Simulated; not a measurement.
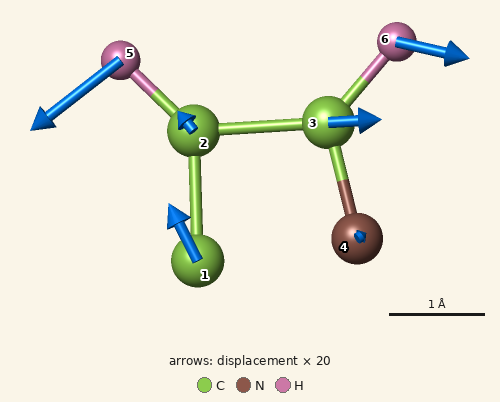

This is a relaxation of C3H2N (charge −1). The starting structure is drawn; blue arrows show the displacements, magnified 20 times. The two geometries are superimposed by the best rigid fit.

Style: ball-and-stick. Shown face on.

Computed with RKS PBE0-D4/def2-TZVPD. (force threshold 0.005 eV/Å; at most 200 steps)

Q: Atoms of which element are displaced furthest, and by how much?

A: Hydrogen: up to 0.061 Å, against 0.034 Å for carbon.

Q: What did the optimiser do to the structure, and how much energy did it gain?

A: The atom that moves furthest after the best rigid fit is H5 (0.061 Å). Largest moves by element: H 0.061 Å, C 0.034 Å, N 0.006 Å. Near-neighbour distances that change, for instance: C2–C3 1.441 → 1.478 Å, C1–C2 1.384 → 1.364 Å, C3–N4 1.279 → 1.272 Å. Among the angles between lasting bonds that change: C3–C2–H5 132.9° → 136.6°, C1–C2–H5 136.1° → 132.6°. After 6 geometry steps the energy has fallen by 0.95 kcal/mol. The largest force component goes from 1.1 to 0.0013 eV/Å.

The PBE0-D4/def2-TZVPD relaxation behind this (6 atoms in its input) took 22 s of wall time on 2 threads of Arm Neoverse V1. Command: `dft run in.yaml --threads 2 --pin off --events-out ev --progress --plain --max-ram 4352MiB`. The host was shared with other jobs. The program was a development build.
